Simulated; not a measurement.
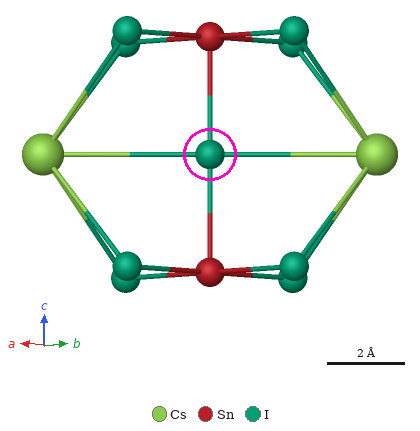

Perfect CsSnI₃. A ball-and-stick model of the atoms within 6.0 Å of one point, in a slice 5.0 Å thick across the line of sight, seen from a free direction.

All numbers below come from DFT, PBEsol, PAW, plane waves. Set-up: plane-wave cutoff 420 eV; k-point mesh 1 × 1 × 1; mesh shifted by (0.25, 0.25, 0.25); collinear spin. Fermi-Dirac smearing of 0.01 eV. A uniform background neutralises the charged cell. The axes drawn are those of the host's conventional cell.

An iodine atom is replaced by phosphorus at the ringed place, in charge state −1. The supercell has 40 sites, and the atoms are relaxed at the host's cell.

Predict the relaxed surroundings of the defect.

Answer. In the host the I atom has 2 Sn at 3.08 Å; the P atom ends with 2 Sn at 2.55 to 2.62 Å. Of the host's atoms, a tin atom moves furthest from its site, by 0.78 Å. The P atom itself moves about 0.80 Å from where it was put, the exact value depending on how a shift of the host is counted. The cell's net moment is 1.00 μB.

The relaxed defect, seen from the same direction:

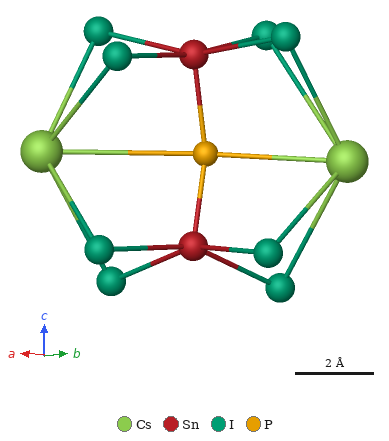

Limits of the set-up: the cell is charged, on a uniform background, and energies carry no finite-size correction.

The PBEsol relaxation behind this (40 atoms in its input) took 30 s (wall time) on one NVIDIA GB200 GPU, with 8 threads of Arm Neoverse V2. Command: `dft run in.yaml --threads 8 --pin off --max-ram 118750MiB --runs-dir r --events-out ev --progress --plain --backend cuda --devices 0, --max-vram 170GiB`. The machine was shared, so the time is rough. The program was a development build.
